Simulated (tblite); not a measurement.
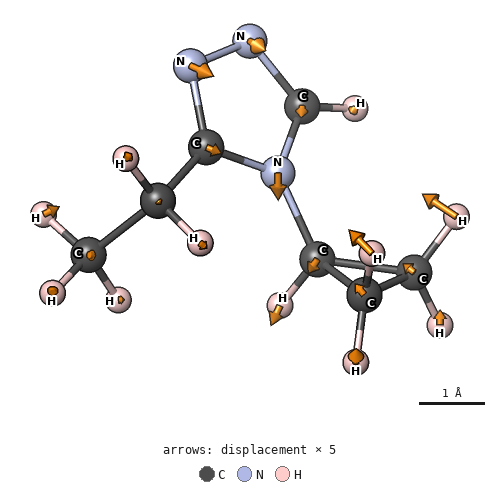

This is a relaxation of C$_{7}$H$_{11}$N$_{3}$. The starting structure is drawn; orange arrows show the displacements, 5 times their true length. The two geometries are superimposed by the best rigid fit.

A ball-and-stick model, seen at a tilt.

The calculation used tblite, GFN2-xTB geometry optimisation, gas phase. 

Atoms of which element are displaced furthest, and by how much?

Hydrogen: up to 0.14 Å, against 0.10 Å for nitrogen.

Describe the change and its energy.

An H atom moves most after the best rigid fit: 0.14 Å. Largest moves by element: H 0.14 Å, N 0.10 Å, C 0.06 Å. Among the contacts that change: C–N 1.471 → 1.421 Å, N–N 1.372 → 1.344 Å, C–N 1.328 → 1.301 Å, C–H 1.104 → 1.088 Å. Bond angles that change, for instance: C–N–C 107.6° → 103.5°, N–C–C 122.4° → 119.0°, C–N–C 125.4° → 128.0°. The energy falls by 4.33 kcal/mol in 45 geometry steps.

Timing: the GFN2-xTB geometry optimisation behind this (21 atoms in its input) needed 0.36 s of wall time on one thread of Arm Neoverse V1, with a peak memory of 0.18 GiB. The host was shared with other jobs.
